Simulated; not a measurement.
# CH$_{3}$AlFO$_{2}$ (charge +1): what the fields show

```xyz
8

C     2.2368    0.2874    1.2308
Al    0.5970    1.7587    1.2951
F     1.2767    2.7664    0.1715
O     3.1144   -0.3991    1.2021
O    -0.6318    0.8273    0.1724
H     0.0713    1.8038    2.7447
H    -1.4392    0.3677    0.4497
H    -0.6666    1.0062   -0.7815
```

Geometry: B3LYP-D3(BJ)/6-311G**.

All numbers below come from isolated molecule in a Gaussian basis; Kohn-Sham density functional theory, functional PBE0.

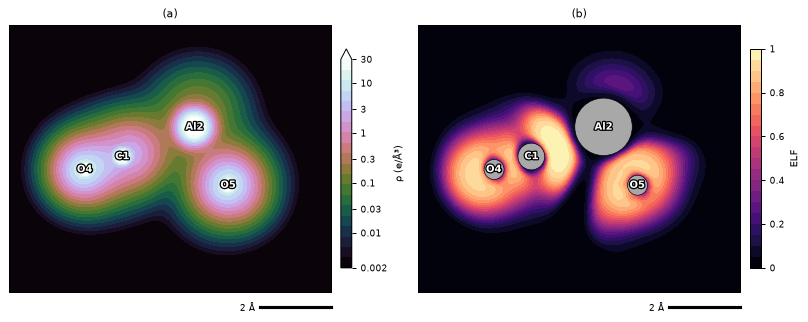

Figure 1. (a) total electron density; (b) electron localisation function on the plane of atoms C1, Al2 and O5. Grey discs cover the atomic cores in the ELF map.

Q: Describe what can be read from this map.

A: Atoms in the plane: C, Al and O.
C–O (1.11 Å): ρ at the midpoint is about 4.4 e/Å³; the ELF peaks at about 0.85 between the atoms; a multiple bond.
Al–O (1.91 Å): ρ at the midpoint is about 0.54 e/Å³; the ELF peaks at about 0.90 in the valence shell of O, 0.6 Å from its nucleus, and is about 0.55 at the midpoint.
C–Al (2.20 Å): the density is about 0.39 e/Å³ at the midpoint; the ELF peaks at about 1 in the valence shell of C, 0.8 Å from its nucleus, and is about 0.90 at the midpoint.
The ELF also peaks beside O4, away from the bonds: lone-pair regions.

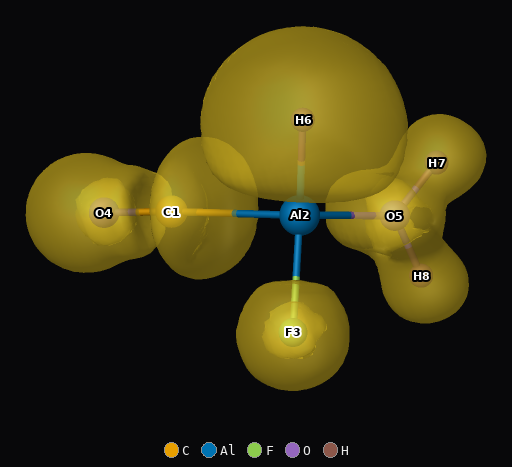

Figure 2. Isosurface of the ELF at 0.75 (yellow), seen from one side. Core shells and regions of very low density are left out.

Q: Describe the localisation domains.

A: The ELF exceeds this value in one region around a hydrogen nucleus, one lobe of the valence shell of C pointing towards Al (polar bonds), one region on O in which the atom's valence shell and bonds are merged, one region wrapped around F (its valence shell) and one joined region spread over several atoms (H, O), in which their bonds and any lone pairs are merged.


 Al–F (1.66 Å): the ELF peaks at about 0.85 in the valence shell of F, 0.5 Å from its nucleus, and is about 0.35 at the midpoint.

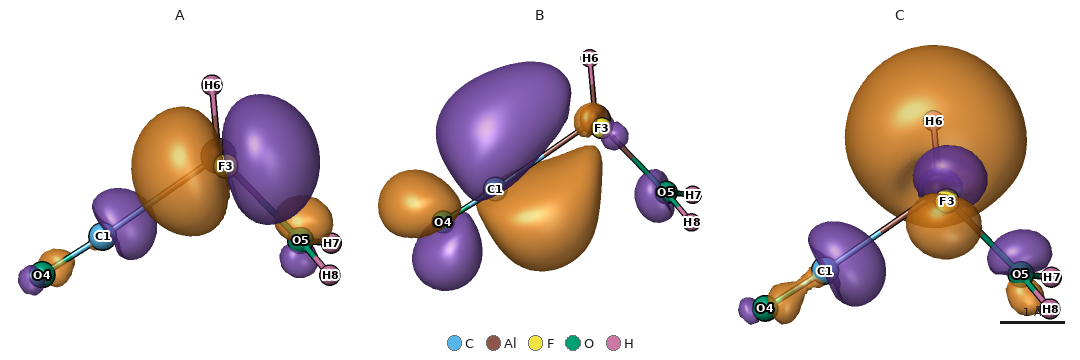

Figure 3. Three frontier orbitals at ±0.1 Å⁻³ᐟ² (orange and purple are the two phases), in no order.

Q: Order the three orbitals by energy and name them.

A: A is the HOMO−1 (−16.12 eV). By Hirshfeld shares it lies mainly on F3 (about 85 %); largely a lone pair of F3. C is the HOMO (−14.73 eV). It lies mainly on H6 (about 50 %), Al2 (about 35 %) and F3 (about 5 %). B is the LUMO (−7.31 eV). It lies mainly on C1 (about 50 %), O4 (about 25 %) and Al2 (about 15 %); π-antibonding (π*) across C1–O4.

Q: What is the HOMO–LUMO gap?

A: 7.42 eV between the orbital energies.

Time and hardware: the run behind this (8 atoms in its input) needed 7.2 s on 2 threads of Arm Neoverse V1. The command was `dft run input.yaml --threads 2 --pin off --max-ram 4350MiB --events-out events.jsonl --progress --plain --runs-dir runs`. The host was shared with other jobs. The program was a development build.
